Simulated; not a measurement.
## Molecular dynamics, with input and output: C₂H₄OS (part 1 of 3)

- system: C₂H₄OS
- method: RKS PBE/def2-mTZVP

It belongs to a series of runs on one base structure; here: dynamics from the highest image of the converged band. Figures and captions count atoms from 1; the log counts them from 0 in places.

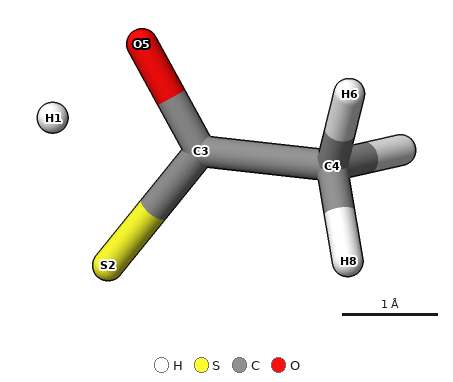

Figure 1. The structure as given in the input (stick view, seen at a tilt; atoms are numbered from 1 in the order of the input). Bond lengths as drawn: C–C 1.49 Å, C–H 1.10 Å, C–O 1.28 Å and C–S 1.72 Å.

Input file
```yaml
crystal:
  periodic: [false, false, false]
  atoms:
    - { symbol: H, position_ang: [-1.121793, -1.329351, -1.291812] }
    - { symbol: S, position_ang: [0.461947, -1.725051, -0.959863] }
    - { symbol: C, position_ang: [-0.221355, -0.308932, -0.257831] }
    - { symbol: C, position_ang: [0.450808, 0.684263, 0.628173] }
    - { symbol: O, position_ang: [-1.442824, -0.173617, -0.625285] }
    - { symbol: H, position_ang: [-0.292887, 1.198149, 1.250077] }
    - { symbol: H, position_ang: [0.949693, 1.439331, -0.000248] }
    - { symbol: H, position_ang: [1.216413, 0.215306, 1.25669] }
basis:
  gaussian: { orbitals: def2-mTZVP }
hamiltonian:
  xc: pbe
md:
  timestep: 0.5
  n_steps: 200
  ensemble: nve
  temperature: 300.0
  initial_velocities: maxwell_boltzmann
  seed: 11970
```

Hardware: 2 threads of INTEL XEON PLATINUM @ 2.30GHz (Emerald Rapids), 24 GiB of memory available, shared host.

Command:
```bash
dft run input.yaml --threads 2 --pin off --max-ram 3072MiB --backend cpu --events-out ev --progress --plain --runs-dir out
```

Log
```
Engine: dft, x86_64-unknown-linux-gnu
Functional definition: PBE
  parameter kappa = 0.804
  parameter beta = 0.06672455060314922
  exchange = pbe_x(kappa = kappa, mu = beta*pi^2/3)
  correlation = pbe_c(beta = beta)
922 factors; their error is unknown
mean field evaluation 1: about -15000.1252 eV, gradient 7.6e1 eV
mean field evaluation 2: about -14923.1944 eV, gradient 1.8e2 eV
mean field evaluation 4: about -15011.4669 eV, gradient 2.5e1 eV
mean field evaluation 8: about -15012.5940 eV, gradient 2.3e-1 eV
mean field evaluation 16: about -15012.5537 eV, gradient 3.0e-3 eV
mean field -15012.55371316 eV, -551.7011730841 hartree, gradient 1.8e-5 eV, S^2 0.000000; 0 other end points of the search recorded, 0 dependent functions left out
the calculation of the forces begins
reference -15012.55374708 eV, -551.7011743307 hartree; 20, 20 occupied and 76, 76 virtual orbitals, 922 factors
md step     0: t =     0.00 fs  T =   300.0 K  F+E_penalty+E_count = -15012.55371316 eV  E_kin = 0.232668 eV  conserved = -15012.32104516 eV  (30 SCF iters)
these checks for a lower state are left out or cut short: starts, cluster_reference, orbital_swaps, neighbouring_geometries, increment
922 factors; their error is unknown
mean field -15012.54947114 eV, -551.7010171929 hartree, gradient 1.8e-5 eV, S^2 0.000000; 0 other end points of the search recorded, 0 dependent functions left out
the calculation of the forces begins
reference -15012.54950506 eV, -551.7010184395 hartree; 20, 20 occupied and 76, 76 virtual orbitals, 922 factors
md step     1: t =     0.50 fs  T =   294.6 K  F+E_penalty+E_count = -15012.54947114 eV  E_kin = 0.228478 eV  conserved = -15012.32099340 eV  (33 SCF iters)
[... from here on the SCF iterations and repeated set-up lines of each step are left out, up to the last step ...]
md step     2: t =     1.00 fs  T =   279.6 K  F+E_penalty+E_count = -15012.53767968 eV  E_kin = 0.216837 eV  conserved = -15012.32084247 eV  (33 SCF iters)
md step     3: t =     1.50 fs  T =   258.0 K  F+E_penalty+E_count = -15012.52071323 eV  E_kin = 0.200075 eV  conserved = -15012.32063859 eV  (33 SCF iters)
md step     4: t =     2.00 fs  T =   233.8 K  F+E_penalty+E_count = -15012.50176629 eV  E_kin = 0.181320 eV  conserved = -15012.32044612 eV  (33 SCF iters)
md step     5: t =     2.50 fs  T =   210.9 K  F+E_penalty+E_count = -15012.48385882 eV  E_kin = 0.163536 eV  conserved = -15012.32032234 eV  (33 SCF iters)
md step     6: t =     3.00 fs  T =   191.7 K  F+E_penalty+E_count = -15012.46895054 eV  E_kin = 0.148656 eV  conserved = -15012.32029449 eV  (33 SCF iters)
md step     7: t =     3.50 fs  T =   176.9 K  F+E_penalty+E_count = -15012.45751242 eV  E_kin = 0.137161 eV  conserved = -15012.32035108 eV  (33 SCF iters)
md step     8: t =     4.00 fs  T =   165.3 K  F+E_penalty+E_count = -15012.44868796 eV  E_kin = 0.128236 eV  conserved = -15012.32045221 eV  (33 SCF iters)
md step     9: t =     4.50 fs  T =   155.2 K  F+E_penalty+E_count = -15012.44089947 eV  E_kin = 0.120350 eV  conserved = -15012.32054962 eV  (33 SCF iters)
md step    10: t =     5.00 fs  T =   144.4 K  F+E_penalty+E_count = -15012.43259972 eV  E_kin = 0.111995 eV  conserved = -15012.32060428 eV  (33 SCF iters)
md step    11: t =     5.50 fs  T =   131.9 K  F+E_penalty+E_count = -15012.42289839 eV  E_kin = 0.102304 eV  conserved = -15012.32059417 eV  (33 SCF iters)
md step    12: t =     6.00 fs  T =   117.9 K  F+E_penalty+E_count = -15012.41192850 eV  E_kin = 0.091414 eV  conserved = -15012.32051466 eV  (33 SCF iters)
md step    13: t =     6.50 fs  T =   103.9 K  F+E_penalty+E_count = -15012.40093259 eV  E_kin = 0.080556 eV  conserved = -15012.32037649 eV  (33 SCF iters)
md step    14: t =     7.00 fs  T =    92.7 K  F+E_penalty+E_count = -15012.39209118 eV  E_kin = 0.071887 eV  conserved = -15012.32020457 eV  (33 SCF iters)
md step    15: t =     7.50 fs  T =    87.8 K  F+E_penalty+E_count = -15012.38811930 eV  E_kin = 0.068084 eV  conserved = -15012.32003530 eV  (33 SCF iters)
md step    16: t =     8.00 fs  T =    92.5 K  F+E_penalty+E_count = -15012.39168463 eV  E_kin = 0.071776 eV  conserved = -15012.31990872 eV  (33 SCF iters)
md step    17: t =     8.50 fs  T =   109.5 K  F+E_penalty+E_count = -15012.40477844 eV  E_kin = 0.084923 eV  conserved = -15012.31985552 eV  (33 SCF iters)
md step    18: t =     9.00 fs  T =   139.7 K  F+E_penalty+E_count = -15012.42824863 eV  E_kin = 0.108367 eV  conserved = -15012.31988197 eV  (52 SCF iters)
md step    19: t =     9.50 fs  T =   182.8 K  F+E_penalty+E_count = -15012.46171549 eV  E_kin = 0.141752 eV  conserved = -15012.31996337 eV  (33 SCF iters)
md step    20: t =    10.00 fs  T =   237.1 K  F+E_penalty+E_count = -15012.50397130 eV  E_kin = 0.183921 eV  conserved = -15012.32005044 eV  (33 SCF iters)
md step    21: t =    10.50 fs  T =   301.3 K  F+E_penalty+E_count = -15012.55376449 eV  E_kin = 0.233676 eV  conserved = -15012.32008808 eV  (33 SCF iters)
md step    22: t =    11.00 fs  T =   374.7 K  F+E_penalty+E_count = -15012.61067410 eV  E_kin = 0.290631 eV  conserved = -15012.32004296 eV  (33 SCF iters)
md step    23: t =    11.50 fs  T =   458.7 K  F+E_penalty+E_count = -15012.67565929 eV  E_kin = 0.355727 eV  conserved = -15012.31993203 eV  (33 SCF iters)
md step    24: t =    12.00 fs  T =   555.7 K  F+E_penalty+E_count = -15012.75084894 eV  E_kin = 0.431000 eV  conserved = -15012.31984859 eV  (33 SCF iters)
md step    25: t =    12.50 fs  T =   668.2 K  F+E_penalty+E_count = -15012.83820299 eV  E_kin = 0.518230 eV  conserved = -15012.31997324 eV  (33 SCF iters)
md step    26: t =    13.00 fs  T =   794.8 K  F+E_penalty+E_count = -15012.93692753 eV  E_kin = 0.616384 eV  conserved = -15012.32054386 eV  (33 SCF iters)
md step    27: t =    13.50 fs  T =   926.4 K  F+E_penalty+E_count = -15013.04018440 eV  E_kin = 0.718458 eV  conserved = -15012.32172687 eV  (33 SCF iters)
md step    28: t =    14.00 fs  T =  1044.1 K  F+E_penalty+E_count = -15013.13307168 eV  E_kin = 0.809733 eV  conserved = -15012.32333850 eV  (32 SCF iters)
md step    29: t =    14.50 fs  T =  1123.5 K  F+E_penalty+E_count = -15013.19585704 eV  E_kin = 0.871337 eV  conserved = -15012.32452004 eV  (32 SCF iters)
md step    30: t =    15.00 fs  T =  1150.8 K  F+E_penalty+E_count = -15013.21643120 eV  E_kin = 0.892482 eV  conserved = -15012.32394969 eV  (32 SCF iters)
md step    31: t =    15.50 fs  T =  1142.7 K  F+E_penalty+E_count = -15013.20759523 eV  E_kin = 0.886243 eV  conserved = -15012.32135216 eV  (32 SCF iters)
md step    32: t =    16.00 fs  T =  1146.0 K  F+E_penalty+E_count = -15013.20793944 eV  E_kin = 0.888825 eV  conserved = -15012.31911472 eV  (33 SCF iters)
md step    33: t =    16.50 fs  T =  1196.3 K  F+E_penalty+E_count = -15013.24798740 eV  E_kin = 0.927833 eV  conserved = -15012.32015401 eV  (32 SCF iters)
md step    34: t =    17.00 fs  T =  1275.0 K  F+E_penalty+E_count = -15013.31246861 eV  E_kin = 0.988859 eV  conserved = -15012.32360976 eV  (33 SCF iters)
md step    35: t =    17.50 fs  T =  1323.1 K  F+E_penalty+E_count = -15013.35223143 eV  E_kin = 1.026171 eV  conserved = -15012.32606075 eV  (33 SCF iters)
md step    36: t =    18.00 fs  T =  1295.1 K  F+E_penalty+E_count = -15013.33043277 eV  E_kin = 1.004457 eV  conserved = -15012.32597618 eV  (33 SCF iters)
md step    37: t =    18.50 fs  T =  1188.3 K  F+E_penalty+E_count = -15013.24584296 eV  E_kin = 0.921609 eV  conserved = -15012.32423394 eV  (33 SCF iters)
md step    38: t =    19.00 fs  T =  1032.0 K  F+E_penalty+E_count = -15013.12257466 eV  E_kin = 0.800398 eV  conserved = -15012.32217708 eV  (33 SCF iters)
md step    39: t =    19.50 fs  T =   864.5 K  F+E_penalty+E_count = -15012.99100305 eV  E_kin = 0.670445 eV  conserved = -15012.32055847 eV  (34 SCF iters)
md step    40: t =    20.00 fs  T =   717.4 K  F+E_penalty+E_count = -15012.87595891 eV  E_kin = 0.556393 eV  conserved = -15012.31956559 eV  (34 SCF iters)
md step    41: t =    20.50 fs  T =   611.2 K  F+E_penalty+E_count = -15012.79315415 eV  E_kin = 0.474037 eV  conserved = -15012.31911684 eV  (34 SCF iters)
md step    42: t =    21.00 fs  T =   555.5 K  F+E_penalty+E_count = -15012.74990765 eV  E_kin = 0.430831 eV  conserved = -15012.31907650 eV  (34 SCF iters)
md step    43: t =    21.50 fs  T =   551.3 K  F+E_penalty+E_count = -15012.74696526 eV  E_kin = 0.427601 eV  conserved = -15012.31936455 eV  (34 SCF iters)
md step    44: t =    22.00 fs  T =   592.7 K  F+E_penalty+E_count = -15012.77966374 eV  E_kin = 0.459654 eV  conserved = -15012.32001015 eV  (33 SCF iters)
md step    45: t =    22.50 fs  T =   665.9 K  F+E_penalty+E_count = -15012.83762590 eV  E_kin = 0.516471 eV  conserved = -15012.32115460 eV  (33 SCF iters)
md step    46: t =    23.00 fs  T =   748.0 K  F+E_penalty+E_count = -15012.90306054 eV  E_kin = 0.580111 eV  conserved = -15012.32294986 eV  (33 SCF iters)
md step    47: t =    23.50 fs  T =   804.9 K  F+E_penalty+E_count = -15012.94947604 eV  E_kin = 0.624248 eV  conserved = -15012.32522777 eV  (33 SCF iters)
md step    48: t =    24.00 fs  T =   798.2 K  F+E_penalty+E_count = -15012.94594714 eV  E_kin = 0.619035 eV  conserved = -15012.32691241 eV  (33 SCF iters)
md step    49: t =    24.50 fs  T =   707.9 K  F+E_penalty+E_count = -15012.87486019 eV  E_kin = 0.549030 eV  conserved = -15012.32583016 eV  (33 SCF iters)
md step    50: t =    25.00 fs  T =   569.8 K  F+E_penalty+E_count = -15012.76267731 eV  E_kin = 0.441912 eV  conserved = -15012.32076495 eV  (51 SCF iters)
md step    51: t =    25.50 fs  T =   484.3 K  F+E_penalty+E_count = -15012.69098557 eV  E_kin = 0.375568 eV  conserved = -15012.31541774 eV  (33 SCF iters)
md step    52: t =    26.00 fs  T =   544.6 K  F+E_penalty+E_count = -15012.73851308 eV  E_kin = 0.422380 eV  conserved = -15012.31613301 eV  (33 SCF iters)
md step    53: t =    26.50 fs  T =   738.0 K  F+E_penalty+E_count = -15012.89458952 eV  E_kin = 0.572334 eV  conserved = -15012.32225539 eV  (33 SCF iters)
md step    54: t =    27.00 fs  T =   955.3 K  F+E_penalty+E_count = -15013.06802481 eV  E_kin = 0.740872 eV  conserved = -15012.32715258 eV  (33 SCF iters)
md step    55: t =    27.50 fs  T =  1097.0 K  F+E_penalty+E_count = -15013.17859876 eV  E_kin = 0.850797 eV  conserved = -15012.32780180 eV  (33 SCF iters)
md step    56: t =    28.00 fs  T =  1135.2 K  F+E_penalty+E_count = -15013.20623712 eV  E_kin = 0.880445 eV  conserved = -15012.32579184 eV  (33 SCF iters)
md step    57: t =    28.50 fs  T =  1096.8 K  F+E_penalty+E_count = -15013.17390475 eV  E_kin = 0.850612 eV  conserved = -15012.32329272 eV  (33 SCF iters)
md step    58: t =    29.00 fs  T =  1024.9 K  F+E_penalty+E_count = -15013.11622166 eV  E_kin = 0.794875 eV  conserved = -15012.32134627 eV  (33 SCF iters)
md step    59: t =    29.50 fs  T =   956.6 K  F+E_penalty+E_count = -15013.06207934 eV  E_kin = 0.741931 eV  conserved = -15012.32014799 eV  (33 SCF iters)
md step    60: t =    30.00 fs  T =   916.1 K  F+E_penalty+E_count = -15013.03003810 eV  E_kin = 0.710456 eV  conserved = -15012.31958196 eV  (33 SCF iters)
md step    61: t =    30.50 fs  T =   915.0 K  F+E_penalty+E_count = -15013.02915268 eV  E_kin = 0.709651 eV  conserved = -15012.31950129 eV  (33 SCF iters)
md step    62: t =    31.00 fs  T =   955.4 K  F+E_penalty+E_count = -15013.06082203 eV  E_kin = 0.741008 eV  conserved = -15012.31981397 eV  (34 SCF iters)
md step    63: t =    31.50 fs  T =  1031.0 K  F+E_penalty+E_count = -15013.12009798 eV  E_kin = 0.799601 eV  conserved = -15012.32049652 eV  (33 SCF iters)
md step    64: t =    32.00 fs  T =  1127.6 K  F+E_penalty+E_count = -15013.19613309 eV  E_kin = 0.874551 eV  conserved = -15012.32158183 eV  (33 SCF iters)
md step    65: t =    32.50 fs  T =  1223.4 K  F+E_penalty+E_count = -15013.27194895 eV  E_kin = 0.948838 eV  conserved = -15012.32311145 eV  (33 SCF iters)
md step    66: t =    33.00 fs  T =  1288.6 K  F+E_penalty+E_count = -15013.32435996 eV  E_kin = 0.999372 eV  conserved = -15012.32498758 eV  (33 SCF iters)
md step    67: t =    33.50 fs  T =  1289.0 K  F+E_penalty+E_count = -15013.32638165 eV  E_kin = 0.999709 eV  conserved = -15012.32667234 eV  (33 SCF iters)
md step    68: t =    34.00 fs  T =  1198.4 K  F+E_penalty+E_count = -15013.25638455 eV  E_kin = 0.929461 eV  conserved = -15012.32692317 eV  (33 SCF iters)
md step    69: t =    34.50 fs  T =  1021.7 K  F+E_penalty+E_count = -15013.11671023 eV  E_kin = 0.792361 eV  conserved = -15012.32434900 eV  (33 SCF iters)
md step    70: t =    35.00 fs  T =   814.9 K  F+E_penalty+E_count = -15012.95157043 eV  E_kin = 0.632029 eV  conserved = -15012.31954123 eV  (33 SCF iters)
md step    71: t =    35.50 fs  T =   667.9 K  F+E_penalty+E_count = -15012.83439085 eV  E_kin = 0.518024 eV  conserved = -15012.31636724 eV  (33 SCF iters)
md step    72: t =    36.00 fs  T =   636.9 K  F+E_penalty+E_count = -15012.81194887 eV  E_kin = 0.493989 eV  conserved = -15012.31795994 eV  (33 SCF iters)
md step    73: t =    36.50 fs  T =   695.4 K  F+E_penalty+E_count = -15012.86152259 eV  E_kin = 0.539314 eV  conserved = -15012.32220815 eV  (33 SCF iters)
md step    74: t =    37.00 fs  T =   765.6 K  F+E_penalty+E_count = -15012.91883964 eV  E_kin = 0.593770 eV  conserved = -15012.32506948 eV  (34 SCF iters)
md step    75: t =    37.50 fs  T =   786.8 K  F+E_penalty+E_count = -15012.93550290 eV  E_kin = 0.610193 eV  conserved = -15012.32531023 eV  (34 SCF iters)
md step    76: t =    38.00 fs  T =   744.0 K  F+E_penalty+E_count = -15012.90100383 eV  E_kin = 0.576995 eV  conserved = -15012.32400917 eV  (34 SCF iters)
md step    77: t =    38.50 fs  T =   654.7 K  F+E_penalty+E_count = -15012.83018720 eV  E_kin = 0.507796 eV  conserved = -15012.32239090 eV  (34 SCF iters)
md step    78: t =    39.00 fs  T =   547.2 K  F+E_penalty+E_count = -15012.74539217 eV  E_kin = 0.424351 eV  conserved = -15012.32104147 eV  (34 SCF iters)
md step    79: t =    39.50 fs  T =   446.9 K  F+E_penalty+E_count = -15012.66666193 eV  E_kin = 0.346584 eV  conserved = -15012.32007811 eV  (34 SCF iters)
md step    80: t =    40.00 fs  T =   373.3 K  F+E_penalty+E_count = -15012.60896606 eV  E_kin = 0.289518 eV  conserved = -15012.31944852 eV  (34 SCF iters)
md step    81: t =    40.50 fs  T =   339.4 K  F+E_penalty+E_count = -15012.58234676 eV  E_kin = 0.263245 eV  conserved = -15012.31910144 eV  (54 SCF iters)
md step    82: t =    41.00 fs  T =   352.4 K  F+E_penalty+E_count = -15012.59237281 eV  E_kin = 0.273327 eV  conserved = -15012.31904620 eV  (34 SCF iters)
md step    83: t =    41.50 fs  T =   413.3 K  F+E_penalty+E_count = -15012.63987373 eV  E_kin = 0.320512 eV  conserved = -15012.31936143 eV  (34 SCF iters)
md step    84: t =    42.00 fs  T =   515.2 K  F+E_penalty+E_count = -15012.71977486 eV  E_kin = 0.399597 eV  conserved = -15012.32017738 eV  (34 SCF iters)
md step    85: t =    42.50 fs  T =   641.8 K  F+E_penalty+E_count = -15012.81933622 eV  E_kin = 0.497718 eV  conserved = -15012.32161794 eV  (34 SCF iters)
md step    86: t =    43.00 fs  T =   764.8 K  F+E_penalty+E_count = -15012.91678532 eV  E_kin = 0.593140 eV  conserved = -15012.32364555 eV  (34 SCF iters)
md step    87: t =    43.50 fs  T =   847.2 K  F+E_penalty+E_count = -15012.98282284 eV  E_kin = 0.657083 eV  conserved = -15012.32573934 eV  (34 SCF iters)
md step    88: t =    44.00 fs  T =   855.0 K  F+E_penalty+E_count = -15012.98963230 eV  E_kin = 0.663075 eV  conserved = -15012.32655749 eV  (34 SCF iters)
md step    89: t =    44.50 fs  T =   782.3 K  F+E_penalty+E_count = -15012.93112456 eV  E_kin = 0.606707 eV  conserved = -15012.32441802 eV  (34 SCF iters)
md step    90: t =    45.00 fs  T =   677.3 K  F+E_penalty+E_count = -15012.84492199 eV  E_kin = 0.525266 eV  conserved = -15012.31965614 eV  (34 SCF iters)
md step    91: t =    45.50 fs  T =   627.0 K  F+E_penalty+E_count = -15012.80273661 eV  E_kin = 0.486274 eV  conserved = -15012.31646281 eV  (34 SCF iters)
md step    92: t =    46.00 fs  T =   685.7 K  F+E_penalty+E_count = -15012.85028688 eV  E_kin = 0.531788 eV  conserved = -15012.31849908 eV  (34 SCF iters)
md step    93: t =    46.50 fs  T =   819.0 K  F+E_penalty+E_count = -15012.95851091 eV  E_kin = 0.635187 eV  conserved = -15012.32332359 eV  (34 SCF iters)
md step    94: t =    47.00 fs  T =   940.8 K  F+E_penalty+E_count = -15013.05591187 eV  E_kin = 0.729636 eV  conserved = -15012.32627596 eV  (34 SCF iters)
md step    95: t =    47.50 fs  T =   989.8 K  F+E_penalty+E_count = -15013.09377173 eV  E_kin = 0.767612 eV  conserved = -15012.32616022 eV  (34 SCF iters)
md step    96: t =    48.00 fs  T =   958.4 K  F+E_penalty+E_count = -15013.06770233 eV  E_kin = 0.743279 eV  conserved = -15012.32442332 eV  (34 SCF iters)
md step    97: t =    48.50 fs  T =   873.4 K  F+E_penalty+E_count = -15012.99989545 eV  E_kin = 0.677387 eV  conserved = -15012.32250798 eV  (34 SCF iters)
md step    98: t =    49.00 fs  T =   769.5 K  F+E_penalty+E_count = -15012.91786451 eV  E_kin = 0.596830 eV  conserved = -15012.32103402 eV  (34 SCF iters)
md step    99: t =    49.50 fs  T =   675.5 K  F+E_penalty+E_count = -15012.84397863 eV  E_kin = 0.523896 eV  conserved = -15012.32008236 eV  (34 SCF iters)
md step   100: t =    50.00 fs  T =   610.7 K  F+E_penalty+E_count = -15012.79319736 eV  E_kin = 0.473637 eV  conserved = -15012.31956085 eV  (34 SCF iters)
md step   101: t =    50.50 fs  T =   586.0 K  F+E_penalty+E_count = -15012.77384783 eV  E_kin = 0.454450 eV  conserved = -15012.31939756 eV  (34 SCF iters)
md step   102: t =    51.00 fs  T =   604.5 K  F+E_penalty+E_count = -15012.78845039 eV  E_kin = 0.468845 eV  conserved = -15012.31960559 eV  (34 SCF iters)
md step   103: t =    51.50 fs  T =   661.7 K  F+E_penalty+E_count = -15012.83347682 eV  E_kin = 0.513187 eV  conserved = -15012.32029006 eV  (34 SCF iters)
md step   104: t =    52.00 fs  T =   743.1 K  F+E_penalty+E_count = -15012.89792987 eV  E_kin = 0.576323 eV  conserved = -15012.32160644 eV  (34 SCF iters)
md step   105: t =    52.50 fs  T =   822.5 K  F+E_penalty+E_count = -15012.96153858 eV  E_kin = 0.637933 eV  conserved = -15012.32360581 eV  (34 SCF iters)
md step   106: t =    53.00 fs  T =   862.9 K  F+E_penalty+E_count = -15012.99511250 eV  E_kin = 0.669235 eV  conserved = -15012.32587731 eV  (33 SCF iters)
```

Time and hardware: the PBE/def2-mTZVP dynamics run behind this (8 atoms in its input) took 2.4 min of wall time on 2 threads of Intel Xeon Platinum 8581C (Emerald Rapids). The machine was shared, so the time is rough. The program was a development build.
